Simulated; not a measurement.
## Wannier-function calculation, with input and output: MgO

System: MgO (2 atoms in the cell).
Method: maximally localised Wannier functions of PBE bands, plane waves, PAW, no spin polarisation.

The structure was built on a prototype by a generator. The geometry comes from this level: r2SCAN. It belongs to a series of runs on one base structure; here: cation s and anion p, disentangled.

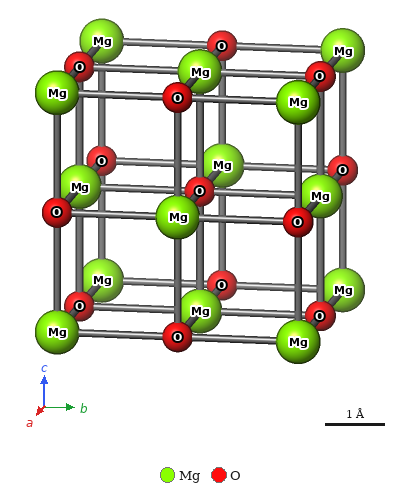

Figure 1. The input geometry (ball-and-stick view of the cell 4 times as large as that of the calculation, set on its symmetry axes, seen slightly off an axis). Near neighbours in the crystal (not all of them lie inside the picture): Mg has 6 O at 2.10 Å; O has 6 Mg at 2.10 Å.

## Results in brief

| quantity | value |
| --- | --- |
| outcome | converged |
| space group (tolerance 0.01 Å) | Fm-3m (225) |
| electrons treated | 16 |
| free energy | −2494.1277 eV |
| total spread of the Wannier functions | 4.754 Å² |
| Fermi energy | 8.203 eV |
| gap on the k-point mesh | 4.80 eV |
| hardware | 4 threads of Arm Neoverse N1, 98 GiB of memory available, shared host |
| wall time | 2.9 s (CPU time 7.2 s) |
| peak memory | 0.35 GiB |

## Input file
```yaml
crystal:
  lattice:
    - [0.0, 2.1021674168, 2.1021674168]
    - [2.1021674168, 0.0, 2.1021674168]
    - [2.1021674168, 2.1021674168, 0.0]
  atoms:
    - { symbol: Mg, position: [0.0, 0.0, 0.0] }
    - { symbol: O, position: [0.5, 0.5, 0.5] }
kpoints:
  mp_grid: { grid: [8, 8, 8] }
  band_path:
    path:
      - [[0.0, 0.0, 0.0], [0.5, 5.908173264743e-35, 0.5], [0.625, 0.25, 0.625]]
      - [[0.375, 0.375, 0.75], [0.0, 0.0, 0.0], [0.5, 0.5, 0.5], [0.5, 0.25, 0.75], [0.5, 5.908173264743e-35, 0.5]]
    npoints: 10
hamiltonian:
  xc: pbe
scf:
  occupations: { method: fixed }
  n_extra_bands: 6
output:
  forces: false
  stress: false
  eigenvalues: true
  wannier:
    kmesh: [8, 8, 8]
    projections: [{ species: Mg, l: s, shell: 3 }, { species: O, l: p, shell: 2 }]
    minimise: true
    write_hr: true
    conv_tol: 1.0e-08
    max_iter: 3000
    disentanglement: { window: [-1.8, 25.0], frozen_window: [1.2, 13.8] }
  write_density: true
  write_potential: true
  elf: true
  volumetric_format: npy
```

## File wannier.win
```
! dft wannier90 interface
! projections by site (counted from 0) and shell: 0 3S, 1 2P
! states of the run's bands (counted from 1): 1-12
num_bands = 12
num_wann  = 4
num_iter  = 2000
conv_tol = 1e-8
conv_window = 5
dis_win_min = -1.8
dis_win_max = 25.0
dis_froz_min = 1.2
dis_froz_max = 13.8
dis_num_iter = 10000
guiding_centres = true
write_hr = true

begin unit_cell_cart
Ang
                      0.0             2.1021674168             2.1021674168
             2.1021674168                      0.0             2.1021674168
             2.1021674168             2.1021674168                      0.0
end unit_cell_cart

begin atoms_frac
Mg                       0.0                      0.0                      0.0
O                        0.5                      0.5                      0.5
end atoms_frac

mp_grid = 8 8 8
```

Run as:
```bash
dft run input.yaml --threads 4 --pin off --max-ram 3686MiB --backend cpu --events-out ev --progress --plain --runs-dir out
```

## The program's output
```
scf.n_extra_bands = 6 over 8 filled bands (N_el = 16.0): the run solves 14 bands
Engine: dft, aarch64-unknown-linux-gnu
Pseudopotentials: kind: paw
Pseudopotential: Mg, paw, valence charge 10, recommended cutoff 420 eV (normal), Mg.paw
Pseudopotential: O, paw, valence charge 6, recommended cutoff 420 eV (normal), O.paw
Functional definition: PBE
  parameter kappa = 0.804
  parameter beta = 0.06672455060314922
  exchange = pbe_x(kappa = kappa, mu = beta*pi^2/3)
  correlation = pbe_c(beta = beta)
Crystal: 2 atoms, lattice volume = 18.579 Å³
Basis set: ecut = 420 eV, 339 PW (Γ)
Bands: 14, of which v1, the nominal top of the filled ones, is band 8 counted from 1 (7 counted from 0)
Symmetry: 48 space group operations
Space group: Fm-3m (ITA 225), of the structure as read, at distance tolerance 2.6e-5 Å
k-points: 29 of 512
Non-local potential: Mg, projectors of the file, l = 0: 3, l = 1: 2, l = 2: 1
Non-local potential: O, projectors of the file, l = 0: 2, l = 1: 2, l = 2: 1
PAW form: soft (Blöchl's): semilocal exchange-correlation on the pseudo side does not see the compensation charge
PAW one-centre angular grid: Mg, 110 points (default); XC on 64 Gauss nodes
PAW one-centre angular grid: O, 110 points (default); XC on 64 Gauss nodes
Initial density: superposition of atomic densities (neutral atoms: chi_scale 0, normalization atom), corrected by the library's trained network
Initial wavefunctions: pseudopotential atomic-orbital guess
Functional: x = pbe(κ = 0.804, μ = 0.2195149727645171), c = pbe(β = 0.06672455060314922)
SCF iter   1: F=—  HF=-2494.127607 eV  |F-HF|=—  |Δ(HF+E_count)|=         —  Δρ=5.64e-4  dr2=6.66e-6  ethr=1.77e-3  ⟨swp⟩=4.6  Hψ=1987  notcnv=0  defer=103
preconditioner: auto → none  [insulator: Δε(μ)=4.795 eV  Ē_g=21.326 eV  n_scr=8 (ndim 8)  ℏωp=24.4 eV  f_vac=0.000  ε∞_Penn≈2.3]
SCF iter   2: F=—  HF=-2494.127664 eV  |F-HF|=—  |Δ(HF+E_count)|=   5.72e-5  Δρ=3.59e-4  dr2=8.69e-6  ethr=4.16e-8  ⟨swp⟩=3.6  Hψ=1084  notcnv=0  defer=114
SCF iter   3: F=—  HF=-2494.127689 eV  |F-HF|=—  |Δ(HF+E_count)|=   2.49e-5  Δρ=1.76e-4  dr2=1.09e-6  ethr=4.16e-8  ⟨swp⟩=2.3  Hψ=506  notcnv=0  defer=114
SCF iter   4: F=—  HF=-2494.127699 eV  |F-HF|=—  |Δ(HF+E_count)|=   1.06e-5  Δρ=7.60e-5  dr2=2.78e-7  ethr=6.84e-9  ⟨swp⟩=2.1  Hψ=481  notcnv=0  defer=114
iter 5 did not close the SCF: its close was put off for the readings that it lacked (scf_convergence_deferred on its scf_iter line)
SCF iter   5: F=-2494.127702 eV  HF=-2494.127702 eV  |F-HF|=2.71e-8  |Δ(HF+E_count)|=   2.70e-6  Δρ=1.75e-5  dr2=2.90e-8  ethr=1.74e-9  ⟨swp⟩=2.1  Hψ=501  notcnv=0  defer=114
SCF iter   6: F=-2494.127702 eV  HF=-2494.127702 eV  |F-HF|=3.66e-10  |Δ(HF+E_count)|=   1.05e-8  Δρ=2.29e-6  dr2=4.92e-10  ethr=1.81e-10  ⟨swp⟩=5.2  Hψ=1881  notcnv=0
SCF 1 converged in 6 iterations: F = -2494.127702 eV  dr2 = 4.92e-10
  greatest PAW one-centre occupation: 1.000 electrons in one spin orbital (limit 2), on the Mg atom at site 0 (counted from 0), in its partial waves of l = 0
```

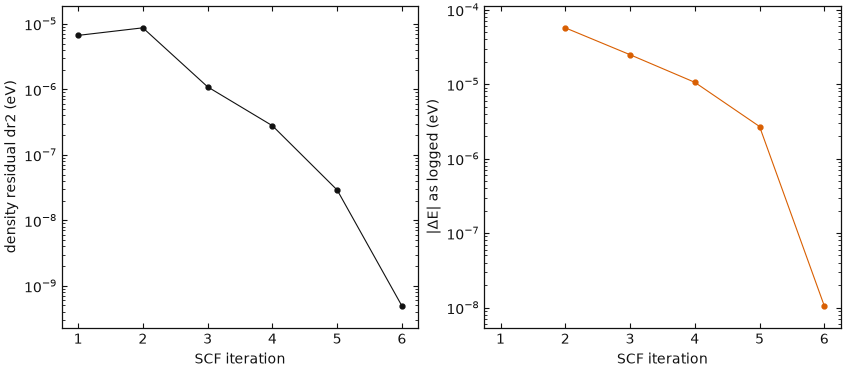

Figure 2. Convergence of the self-consistent field: density residual dr2 and size of the energy change against the SCF iteration. The residual falls almost steadily, with no more than small rises.

```
NSCF: frozen V_eff on 62 k-points
NSCF: frozen V_eff on 32 k-points
the Wannier pass solved 32 of the 512 points of its mesh, and has the states at the others by symmetry: states obtained by the crystal's operations at points that were solved too leave a residual of 3.25e-13 eV (read by the count's bands and the next), within 5.56e-6 eV
NSCF: frozen V_eff on 32 k-points
the Wannier pass solved 32 of the 512 points of its mesh, and has the states at the others by symmetry: states obtained by the crystal's operations at points that were solved too leave a residual of 2.92e-13 eV (read by the count's bands and the next), within 5.56e-6 eV
SCF converged after 6 iterations
Free energy (F): -2494.127702 eV
Harris-Foulkes:  -2494.127702 eV  (|F-HF|=3.66e-10)
Internal energy: -2494.127702 eV  (E = F + TS)
E sigma→0 (E₀):  -2494.127702 eV
Fermi energy:    8.203479 eV
--- Per-component energies (eV) ---
  E_band       = -291.379591
  E_kinetic    = 256.011186
  E_local      = -1598.949781  (includes V_loc(G=0)·N_el)
  E_nonlocal   = 142.826894
  E_hartree    = 553.136708
  E_xc         = -105.342866
  E_vxc        = -135.003625  (∫ρ·V_xc dr)
  E_paw        = -450.075939  (= ΣΔE_a)
  E_vpaw       = -62.539464  (= ΣTr[D̂ρ^β])
  E_aug_tail   = 0.002521  (compensation charges beyond the density's cutoff)
  E_ewald      = -1291.736425
  E_smearing   = -0.000000  (= −TS)
  E_closure    = 0.000000  (closes the sum)
  Σ components = -2494.127702   (vs F -2494.127702, Δ=0.00e0)
--- Band table (eV; the first three rows and the last of 29) ---
  k-point 0: bands = ["-64.0735", "-30.7937", "-30.7937", "-30.7937", "-9.0767", "8.2035", "8.2035", "8.2035", "13.0004", "24.0570", "24.0570", "24.0570", "27.9269", "29.7516"]
  k-point 1: bands = ["-64.0722", "-30.8068", "-30.7950", "-30.7950", "-8.9065", "7.2503", "8.0998", "8.0998", "13.9123", "22.3694", "24.4173", "24.4173", "28.8090", "28.8090"]
  k-point 2: bands = ["-64.0690", "-30.8382", "-30.7982", "-30.7982", "-8.4653", "5.5416", "7.8612", "7.8612", "15.3582", "20.8270", "24.9259", "24.9259", "28.4165", "28.4165"]
  k-point 28: bands = ["-64.0616", "-30.8458", "-30.8458", "-30.8252", "-7.4582", "5.2544", "5.2544", "6.4287", "19.9029", "19.9029", "20.4529", "23.8176", "30.2293", "30.2293"]
Wannier search: line search 1 of at most 3000: gauge-dependent spread (as the search counts it) 0.0810548 Å², largest recent change 5.4e-2 Å² and fall left 8.0e-6 Å² against conv_tol 1.0e-8 Å², 0 stops escaped
```

## File rho_z.tsv
```
# z_ang	rho[e/angstrom^3]
# format = dft-planar-average/11
# lattice	0.000000000	2.102167417	2.102167417
# lattice	2.102167417	0.000000000	2.102167417
# lattice	2.102167417	2.102167417	0.000000000
# sites	2
# site	12	0.000000000	0.000000000	0.000000000
# site	8	2.102167417	2.102167417	2.102167417
0.000000	1.764877e0
0.148646	1.591786e0
0.297291	1.175483e0
0.445937	7.425045e-1
0.594583	4.726910e-1
0.743228	4.060228e-1
0.891874	4.865709e-1
1.040520	6.404367e-1
1.189165	8.041568e-1
1.337811	9.250925e-1
1.486457	9.690039e-1
1.635103	9.250925e-1
1.783748	8.041568e-1
1.932394	6.404367e-1
2.081040	4.865709e-1
2.229685	4.060228e-1
2.378331	4.726910e-1
2.526977	7.425045e-1
2.675622	1.175483e0
2.824268	1.591786e0
```

## File v_z.tsv
```
# z_ang	v_es[eV]	v_tot[eV]
# format = dft-planar-average/11
# xc	pbe
# density_cutoff_ev	1680
# datasets	Mg=:simpson_from_first_knot:soft	O=:simpson_from_first_knot:soft
# lattice	0.000000000	2.102167417	2.102167417
# lattice	2.102167417	0.000000000	2.102167417
# lattice	2.102167417	2.102167417	0.000000000
# sites	2
# site	12	0.000000000	0.000000000	0.000000000
# site	8	2.102167417	2.102167417	2.102167417
0.000000	-2.538197e0	-1.221128e1
0.148646	-1.921263e0	-1.163464e1
0.297291	-2.245082e-1	-1.004131e1
0.445937	2.139012e0	-7.829077e0
0.594583	4.508003e0	-5.651272e0
0.743228	5.732270e0	-4.716098e0
0.891874	5.719217e0	-5.151748e0
1.040520	5.166330e0	-6.180479e0
1.189165	4.440706e0	-7.378121e0
1.337811	3.862452e0	-8.297533e0
1.486457	3.645383e0	-8.623034e0
1.635103	3.862452e0	-8.297533e0
1.783748	4.440706e0	-7.378121e0
1.932394	5.166330e0	-6.180479e0
2.081040	5.719217e0	-5.151748e0
2.229685	5.732270e0	-4.716098e0
2.378331	4.508003e0	-5.651272e0
2.526977	2.139012e0	-7.829077e0
2.675622	-2.245082e-1	-1.004131e1
2.824268	-1.921263e0	-1.163464e1
```

## File wannier.spreads.toml
```
omega_i_ang2 = 4.673770339231368
omega_d_ang2 = 0.00000000000000000000015103850211586495
omega_od_ang2 = 0.0797307439550271
omega_total_ang2 = 4.753501083186395
least_projectability = 0.3777049301376835
b_vectors_match_mmn = true
n_iter = 29
converged = true
rejected_fitted_steps = 0
dis_converged = true
dis_n_iter = 114
dis_n_moved = 0
dis_level_miss = 0.0005186936663926936

[[wannier]]
r = [2.1021674168000253, 2.102167416800046, 2.102167416799956]
spread = 0.829085136685638

[[wannier]]
r = [2.102167416799996, 2.1021674168000097, 2.102167416800009]
spread = 0.8290858740901719

[[wannier]]
r = [2.102167416799994, 2.1021674168000026, 2.102167416799997]
spread = 0.8290874911196422

[[wannier]]
r = [0.000000000000005762348534682291, -0.00000000000007498031877479178, 0.00000000000001176173166431913]
spread = 2.2662425812907236

[[curvature_check]]
after_line_search = 7
omega_tilde_before_ang2 = 0.08103572909017141
krylov_steps = 10
lowest_ritz_value_ang2 = -0.0029365386202622927
residual_ang2 = 6.018359531939589e-12
settled = true
first_negative_step = 3
curvature_along_ang2 = -0.002936538620262294
angle_rad = 0.9454699801383556
omega_tilde_after_ang2 = 0.08010932219226341
outcome = "escaped"

[[curvature_check]]
after_line_search = 29
omega_tilde_before_ang2 = 0.0797307439550271
krylov_steps = 19
lowest_ritz_value_ang2 = 0.0006420508399321518
residual_ang2 = 3.379254442571446e-12
settled = true
outcome = "no-negative-curvature"
```

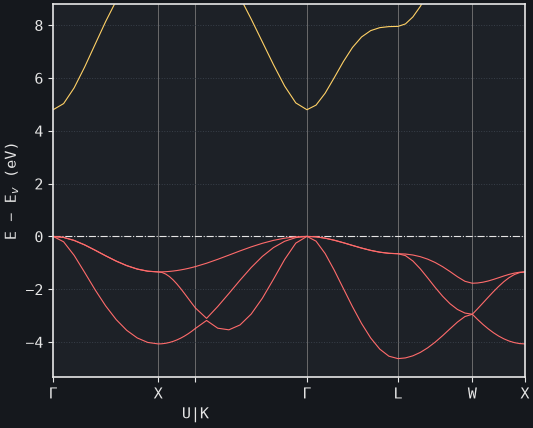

Figure 3. Band structure along Γ–X–U|K–Γ–L–W–X, with energies from the valence-band top. There is a gap of 4.80 eV on this path, direct, at Γ.

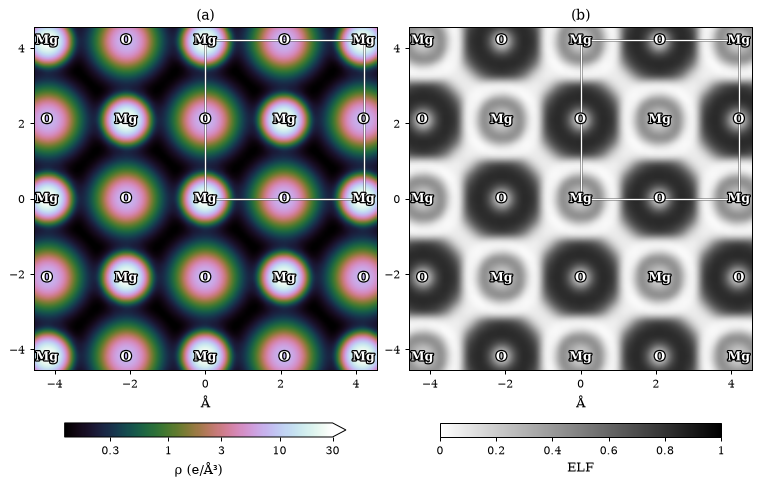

Figure 4. (a) valence pseudo-density; (b) ELF on the (010) plane of the conventional cell. Atoms in the plane: Mg and O. Mg–O (2.10 Å): ρ at the midpoint is about 0.34 e/Å³; the ELF is about 0.35 at the midpoint, as expected for two separate closed shells. Away from the nuclei the density in this plane falls to 0.12 e/Å³ at its lowest. In a PAW calculation such maps are meaningful between the atoms, not at the nuclei.

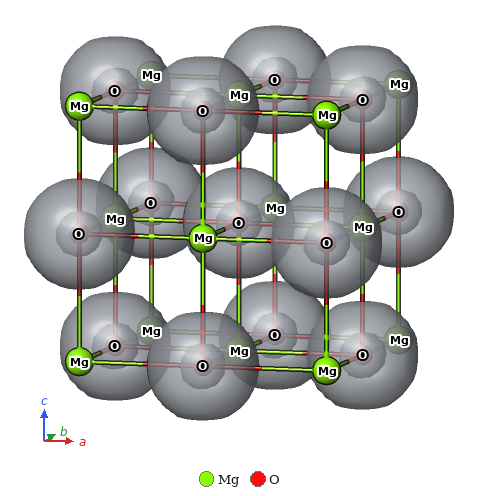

Figure 5. Isosurface of the electron localisation function at 0.7 (grey), seen slightly off an axis. Core shells and regions of very low density are left out. Sticks mark near contacts. The outline is the cell set on symmetry axes. Along the contacts the grid gives the following. Mg–O (2.10 Å): the ELF is about 0.35 at the midpoint, as expected for two separate closed shells.
